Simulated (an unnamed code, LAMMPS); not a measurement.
# Free surface of aqueous H3O+ and triflate, 4.3 mol of acid per kg of water at 360 K (153 atoms): cost and accuracy of settings, part 3 of 4

Aim: see how far forces, energy and gap of free surface of aqueous H3O+ and triflate, 4.3 mol of acid per kg of water at 360 K (153 atoms) move when the settings change, and what each change costs. A setting counts as converged where the r.m.s. difference of forces stays under 1 % of the r.m.s. force.

unnamed code; Kohn-Sham DFT, PBE+D4, PAW (set soft_2), plane waves.

The cell: 51 O, 3 S, 3 C, 9 F and 87 H. The network of contacts between molecules at the start is that of the classical potential that made the cell. Beside vacuum, support functions can miss their usual error bounds without a warning. Only the Γ point is sampled in the main run, in a cell whose shortest periodic width is 12 Å.

So far. Step 7 (Cutoff 350 eV): Forces differ from the reference by 13 meV/Å r.m.s., 1.7 % of their size, over a tolerance of 1 %; the energy by +44 meV/atom and the gap by -0.0084 eV. Step 8 (Dispersion off): Forces differ from the reference by 8.0 meV/Å r.m.s., 1.1 % of their size.

## (9) K-mesh 2×2×1

Large cells are often run on few k-points; this run checks whether the reference had enough.

This step: Kohn-Sham DFT, PBE+D4, PAW (set soft_2), plane waves (unnamed code).

Contents of input.yaml:

```yaml
crystal:
  lattice:
    - [11.723, 0.0, 0.0]
    - [0.0, 11.723, 0.0]
    - [0.0, 0.0, 21.81701]
  atoms:
    [... the 153 atom lines of step 3 ...]
kpoints:
  mp_grid: { grid: [2, 2, 1] }
hamiltonian:
  xc: pbe
  dispersion: d4
scf:
  occupations: { method: fixed }
output:
  forces: true
  populations: true
  dos:
    method: { smearing: { sigma: 0.08 } }
    de: 0.1
    projected: { site_lists: { C: [C], F: [F], H: [H], O: [O], S: [S] } }
  eigenvalues: true
```

Command:

```bash
$ dft run input.yaml --threads 8 --pin off --max-ram 15872MiB --backend cpu --events-out ev --progress --plain --runs-dir out
```

Numbers of over 12 decimals in the logs are rounded to 6 here.

The program printed:

```text
[...]
Crystal: 153 atoms, lattice volume = 2998.284 Å³
Basis set: ecut = 420 eV, 58649 PW (Γ), exchange–correlation on 160×160×300 points (8 copies of the dense FFT grid, shifted against one another)
Bands: 396, of which v1, the nominal top of the filled ones, is band 243 counted from 1 (242 counted from 0)
Symmetry: 1 space group operations
[...]
k-points: 4
[...]
SCF iter   1: F=—  HF=-41059.078329 eV  |F-HF|=—  |Δ(HF+E_count)|=         —  Δρ=3.10e-3  dr2=4.93e-1  ethr=1.77e-3  ⟨swp⟩=5.0  Hψ=6153  notcnv=0  defer=601
[...]
SCF iter   8: F=—  HF=-41058.836929 eV  |F-HF|=—  |Δ(HF+E_count)|=   1.17e-6  Δρ=4.08e-6  dr2=2.53e-7  ethr=8.16e-10  ⟨swp⟩=2.0  Hψ=1947  notcnv=0  defer=587
SCF iter   9: F=-41058.836930 eV  HF=-41058.836930 eV  |F-HF|=4.58e-9  |Δ(HF+E_count)|=   2.59e-7  Δρ=1.60e-6  dr2=4.55e-8  ethr=2.06e-11  ⟨swp⟩=21.2  Hψ=12861  notcnv=0
SCF 1 converged in 9 iterations: F = -41058.836930 eV  dr2 = 4.55e-8
[...]
SCF converged after 9 iterations
Free energy (F): -41058.836930 eV
[...]
Internal energy: -41058.836930 eV  (E = F + TS)
E sigma→0 (E₀):  -41058.836930 eV
Fermi energy:    -3.097617 eV
[...]
Σ components = -41058.836930   (vs F -41058.836930, Δ=0.00e0)
--- Forces (eV/Å), atoms counted from 1 ---
  atom   1  O     -0.54293300    -0.63511774     1.43000361
  atom   2  S     -1.23116652     1.87389924    -1.36046302
  atom   3  O      0.80225015    -0.86030060    -0.23314151
  atom   4  O      0.43919441    -0.31659766     0.88060405
[...]
atom 153  H     -0.75913358     0.25931932    -1.27578786
  max |Σ_I F_I| component: 3.03e-4 eV/Å
--- Band table (eV) ---
[...]
--- Löwdin populations: 153 sites ---
  site symbol       q [e]
     0      O      6.7171
     1      S      3.7058
     2      O      6.6981
[...]
152      H      0.5962
  spilling = 0.012732 (of n_electrons = 486.000000)
```

The job ended after 54 s (8 threads of Intel Xeon Platinum 8559C (Emerald Rapids), shared host; peak memory 12 GiB; 6.8 min of CPU time).

The program notes that it cut back its work space to fit the memory limit.

Forces differ from the reference by 0.57 meV/Å r.m.s., 0.075 % of their size, well within a tolerance of 1 %. It took 54 s and 9 cycles; the reference's time can't be set against it, since the two runs asked for unlike analyses.

## (10) A repeat

The input is that of the reference in all keys that bear on the result, so the run is a repeat.

input.yaml, the sections that differ from step 9:

```yaml
kpoints:
  mp_grid: { grid: [1, 1, 1], shift: [0.0, 0.0, 0.0] }
output:
  forces: true
  populations: true
  dos:
    method: { smearing: { sigma: 0.15 } }
    de: 0.1
    projected: { site_lists: { C: [C], F: [F], H: [H], O: [O], S: [S] } }
  eigenvalues: true
# crystal, hamiltonian, scf: as in step 9
```

The program printed:

```text
[...]
Crystal: 153 atoms, lattice volume = 2998.284 Å³
Basis set: ecut = 420 eV, 58649 PW (Γ), exchange–correlation on 160×160×300 points (8 copies of the dense FFT grid, shifted against one another)
Bands: 396, of which v1, the nominal top of the filled ones, is band 243 counted from 1 (242 counted from 0)
Symmetry: 1 space group operations
[...]
k-points: 1
[...]
SCF iter   1: F=—  HF=-41059.070892 eV  |F-HF|=—  |Δ(HF+E_count)|=         —  Δρ=3.11e-3  dr2=4.97e-1  ethr=1.77e-3  ⟨swp⟩=5.0  Hψ=1534  notcnv=0  defer=149
[...]
SCF iter   8: F=—  HF=-41058.832676 eV  |F-HF|=—  |Δ(HF+E_count)|=   1.17e-6  Δρ=4.19e-6  dr2=2.70e-7  ethr=8.27e-10  ⟨swp⟩=2.0  Hψ=488  notcnv=0  defer=146
SCF iter   9: F=-41058.832676 eV  HF=-41058.832676 eV  |F-HF|=2.93e-9  |Δ(HF+E_count)|=   2.74e-7  Δρ=1.63e-6  dr2=4.71e-8  ethr=2.06e-11  ⟨swp⟩=20.0  Hψ=3247  notcnv=0
SCF 1 converged in 9 iterations: F = -41058.832676 eV  dr2 = 4.71e-8
[...]
SCF converged after 9 iterations
Free energy (F): -41058.832676 eV
[...]
Internal energy: -41058.832676 eV  (E = F + TS)
E sigma→0 (E₀):  -41058.832676 eV
Fermi energy:    -3.097321 eV
[...]
Σ components = -41058.832676   (vs F -41058.832676, Δ=0.00e0)
--- Forces (eV/Å), atoms counted from 1 ---
  atom   1  O     -0.54236583    -0.63564711     1.43025224
  atom   2  S     -1.23159493     1.87045237    -1.36228789
  atom   3  O      0.80407608    -0.85758691    -0.23201336
  atom   4  O      0.43806259    -0.31460854     0.88146478
[...]
atom 153  H     -0.75896100     0.25922587    -1.27577880
  max |Σ_I F_I| component: 3.06e-4 eV/Å
--- Band table (eV) ---
[...]
--- Löwdin populations: 153 sites ---
  site symbol       q [e]
     0      O      6.7171
     1      S      3.7058
     2      O      6.6982
[...]
152      H      0.5962
  spilling = 0.012733 (of n_electrons = 486.000000)
```

Wall time 13 s (8 threads); peak memory 3.6 GiB.

Forces differ from the reference by 0 meV/Å r.m.s., 1.0e-4 % of their size.

## (11) Cost against change

Differences are against the plane-wave reference (Kohn-Sham DFT, PBE+D4, PAW (set soft_2), plane waves), whose r.m.s. force component is 0.757 eV/Å. Energies are set beside the reference only for runs with its functional, potentials and electron count. Times are for 8 threads of Intel Xeon Platinum 8559C (Emerald Rapids), shared host. The reference's time includes ELF and grids, which some other runs skip.

```csv
run,"Δ force, r.m.s. (meV/Å)",share of r.m.s. force (%),Δ energy (meV/atom),Δ gap (eV),cycles,time,host memory (GiB)
reference,-,-,-,-,9,15 s,3.7
isolated slab (cell lengthened by the program),22.6,2.99,0.347,-0.408,9,38 s,7.9
own harder PAW set (1050 eV),12.7,1.67,-,0.0063,12,67 s,14
support functions low,11.9,1.57,-6.12,0,16,1.8 min,6.7
cutoff 350 eV,12.8,1.70,44.1,-0.0084,9,11 s,2.9
dispersion off,8.03,1.06,-,0,9,14 s,3.6
k-mesh 2×2×1,0.566,0.0748,-0.0278,1.0e-4,9,54 s,12
repeat of the reference,0,1.0e-4,0,0,9,13 s,3.6
```

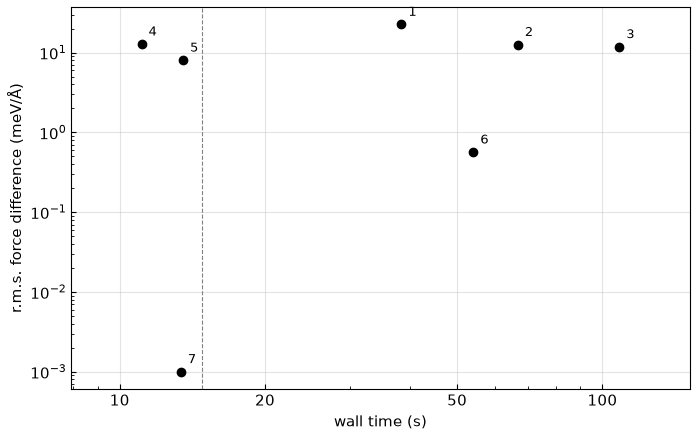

Force difference from the reference against wall time; the dashed line marks the reference's time. Points: 1 isolated slab (cell lengthened by the program); 2 own harder PAW set (1050 eV); 3 support functions low; 4 cutoff 350 eV; 5 dispersion off; 6 k-mesh 2×2×1; 7 repeat of the reference.

## (12) What the reference run shows

With the settings judged, the reference run is read for its physics.

Neighbours are counted within 1.21 Å (H-O), 1.88 Å (O-S), 1.62 Å (F-C), 2.21 Å (C-S).

Length of the force by element and coordination:

```csv
element,coordination,atoms,mean length of the force (eV/Å),spread,least,most
C,all,3,3.21,0.734,2.35,4.14
F,all,9,1.59,0.685,0.797,2.92
H,all,87,1.09,0.351,0.217,2.02
O,all,51,0.976,0.495,0.307,2.18
O,1,9,1.52,0.478,0.848,2.18
O,2,39,0.785,0.325,0.307,1.58
O,3,3,1.82,0.168,1.68,2.06
S,all,3,3.05,0.315,2.62,3.37
```

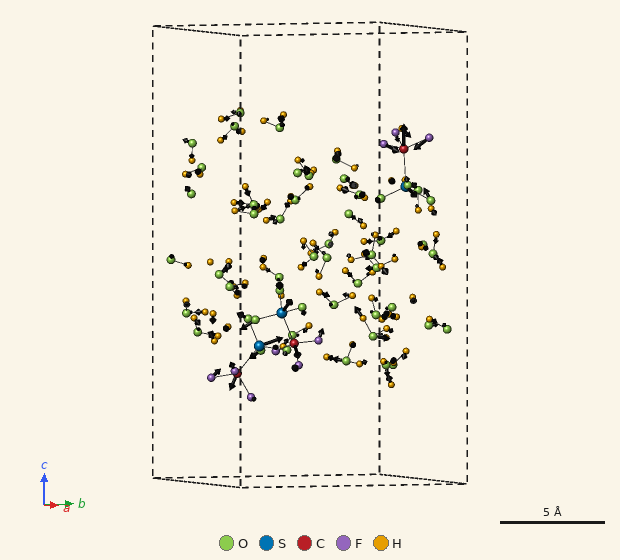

Forces as arrows; the longest in the cell is 4.14 eV/Å. Bonds to atoms that aren't drawn are left out. Some periodic images of atoms are drawn too.

Löwdin charges by element and coordination (they lack the spilled electrons, 0.040 e an atom on average):

```csv
element,coordination,atoms,mean charge (e),spread,least,most
C,all,3,0.659,0.0048,0.653,0.664
F,all,9,-0.216,0.0192,-0.240,-0.180
H,all,87,0.399,0.0193,0.367,0.456
O,all,51,-0.697,0.0639,-0.777,-0.469
O,1,9,-0.737,0.0302,-0.777,-0.682
O,2,39,-0.705,0.0292,-0.770,-0.636
O,3,3,-0.473,0.0054,-0.481,-0.469
S,all,3,2.31,0.0213,2.29,2.34
```

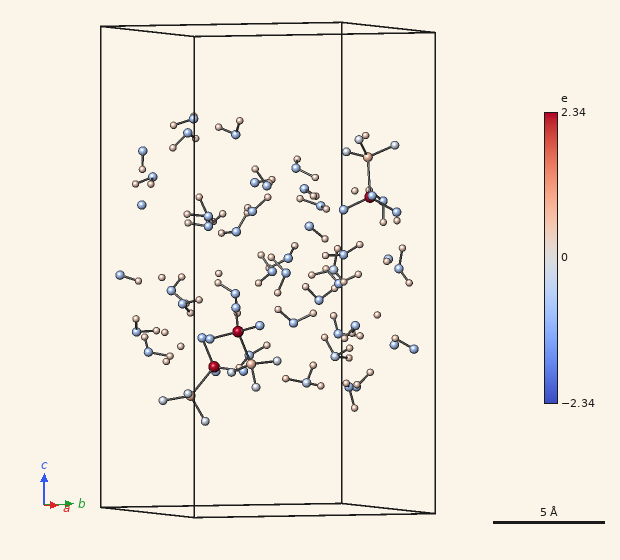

Atoms coloured by Löwdin charge. Bonds to atoms that aren't drawn are left out. Some periodic images of atoms are drawn too.

States in the cell by windows of 1 eV, zero at the Fermi level; the larger projections on atomic orbitals stand beside the total:

```csv
from (eV),to (eV),total,O p,H s,F p
-14,-13,6.0,0.2,0.0,1.4
-13,-12,0.0,0.0,0.0,0.0
-12,-11,3.3,0.6,0.1,1.1
-11,-10,11.0,6.0,2.0,1.2
-10,-9,19.0,4.5,1.4,8.3
-9,-8,22.5,14.0,5.3,0.9
-8,-7,40.3,27.5,10.7,0.3
-7,-6,44.3,24.6,6.4,9.3
-6,-5,21.8,7.8,0.7,11.9
-5,-4,39.5,23.0,2.0,11.5
-4,-3,46.5,39.1,2.0,1.0
-3,-2,49.7,45.4,0.7,0.8
-2,-1,51.1,50.2,0.2,0.0
-1,0,9.7,9.6,0.0,0.0
0,1,1.3,1.3,0.0,0.0
1,3,0.0,0.0,0.0,0.0
3,4,4.6,0.3,2.0,0.2
4,5,16.1,1.6,5.1,0.9
```

The curve was stored every 0.10 eV, coarse against its broadening of 0.08 eV, so these counts are rough.

With fixed occupations the program's Fermi level is the highest filled level; weight inside the gap is the broadening of levels at its edges.

Between -26 and -14 eV lie 114 more states.

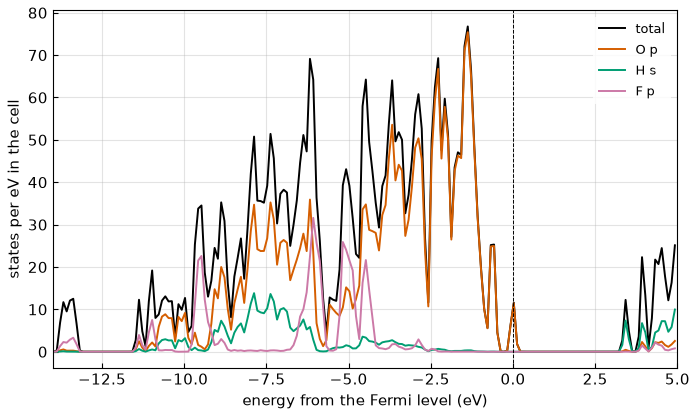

Total and projected density of states, with the broadening of the input.

The levels nearest the highest filled one (over half full), pooled over k-points and spins:

```csv
level less the highest filled one (eV),occupation
-1.03,2
-0.923,2
-0.679,2
-0.623,2
-0.576,2
0,2
3.44,0
3.94,0
3.97,0
4.29,0
4.37,0
4.48,0
```

Planar average of the electrostatic potential energy along the normal, with the Fermi level as zero, after a running mean with a triangular window 4 Å wide at its base:

```csv
height (Å),potential energy (eV)
0.0,5.92
0.9,5.85
1.7,5.77
2.6,5.65
3.5,5.35
4.4,4.58
5.2,3.21
6.1,1.71
7.0,0.79
7.9,0.80
8.7,1.32
9.6,1.82
10.5,2.10
11.2,2.33
12.1,2.69
12.9,2.57
13.8,1.96
14.7,1.87
15.6,2.58
16.4,3.36
17.3,4.09
18.2,4.92
19.1,5.67
19.9,5.98
20.8,6.00
21.7,5.93
```

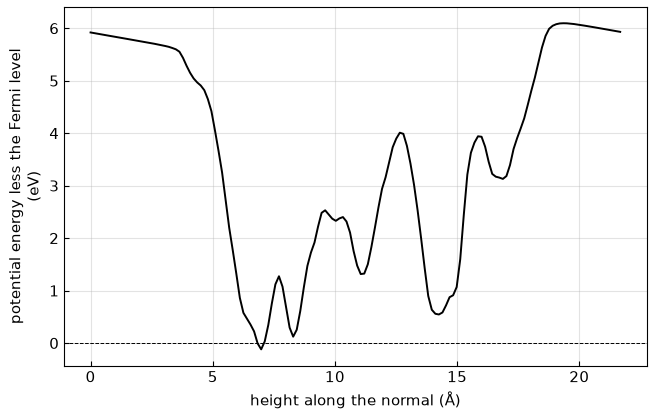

Planar average of the electrostatic potential energy; the dashed line is the Fermi level.

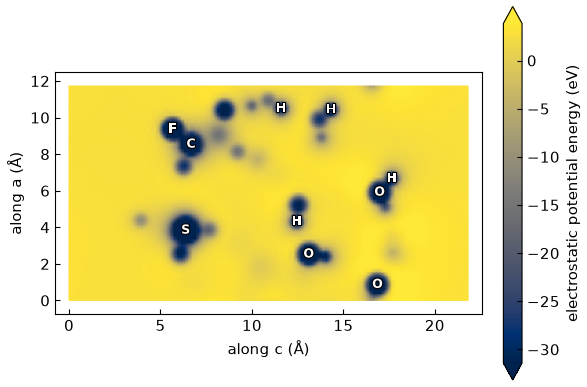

Electrostatic potential energy in the ca plane at fractional y = 0.349, with atoms of S and C and F and H and O within 0.2 Å of it. With pseudopotentials it is smooth inside the atoms' cores, unlike the true potential.

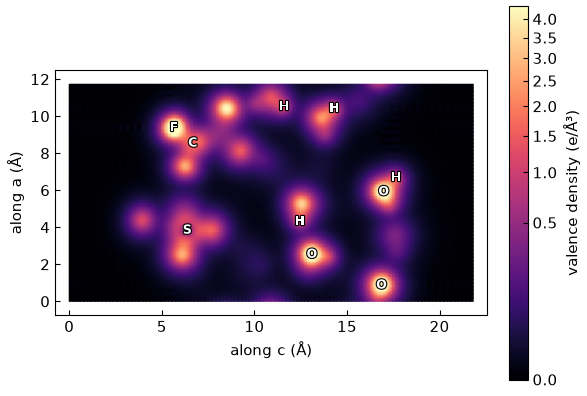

Valence density in the ca plane at fractional y = 0.349, with atoms of S and C and F and H and O within 0.2 Å of it. It is the smooth field of the valence electrons, not physical close to the nuclei. The colour scale is stretched toward low values.

Mean Löwdin charges: C +0.66, F -0.22, H +0.40, O -0.70, S +2.31 e (they miss 1.3 % of the electrons, so they add up to more than the cell's charge). The largest share in the top eV of filled states is O p (100 % of the projected weight), and in the lowest eV of empty states H s (36 % of the projected weight).

(Part 3 of 4 ends here.)

[Logs are printed without paths, hosts, clocks, repeated set-up lines and the standing remarks that a program may print on its own settings, such as how far it seeks lower states.]

[Hosts, paths, dates, database ids (printed as entryN), source tags and the programs' standing remarks are cut or masked in the printed files.]
